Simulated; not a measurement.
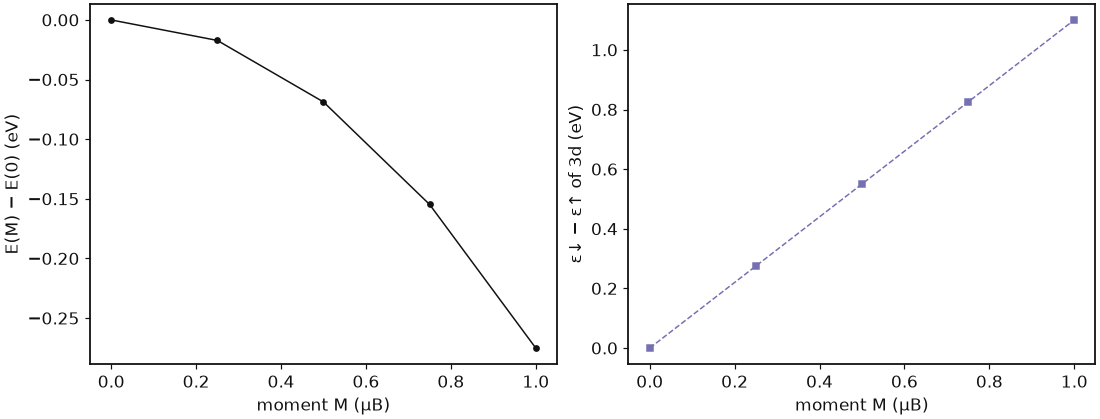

For Cu²⁺ in [Ar] 3d9, the spin moment of the 3d shell is fixed at a series of values. All numbers are computed, not measured: non-relativistic Kohn-Sham, TPSS, spin-polarised, spherical densities, point nucleus (the in-house radial solver). The plot shows the energy and the exchange splitting.

### Describe both curves.

The energy falls with the moment, to −0.275 eV at M = 1 μB, the largest moment run; with one electron or hole in the shell the exact energy would hardly depend on M, so most of the fall is the functional's fractional-spin error. A fit E = −I M²/4 gives an exchange integral I of about 1.1 eV, and the exchange splitting grows nearly in proportion to M, to 1.10 eV (1.1 eV per μB).

Time and hardware: 5 timed runs behind this needed 0.14 to 0.15 s of wall time each (median 0.15 s), on one thread (processor not recorded).
